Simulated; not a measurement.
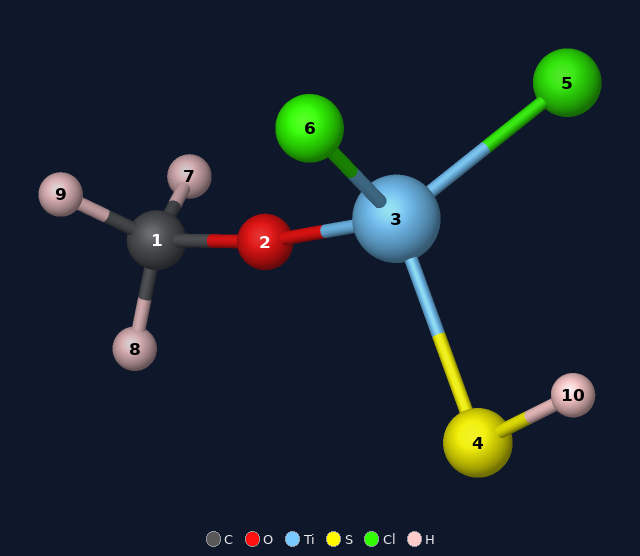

Atoms carry their numbers in the input. The species is neutral and a spin singlet. The geometry was computed by an optimisation with PBE0-D4/def2-TZVP. No frequency run is at hand to confirm it as a minimum.

Give the bond lengths.

```
   bond  length (Å)
  C1–O2       1.395
  C1–H7       1.093
  C1–H8       1.093
  C1–H9       1.093
 O2–Ti3       1.721
 Ti3–S4       2.273
Ti3–Cl5       2.197
Ti3–Cl6       2.197
 S4–H10       1.349
```

The PBE0-D4/def2-TZVP relaxation behind this took 1.7 min of wall time on one NVIDIA H100 GPU, with 2 threads of AMD EPYC 7R13. Shared host and GPU; development build.
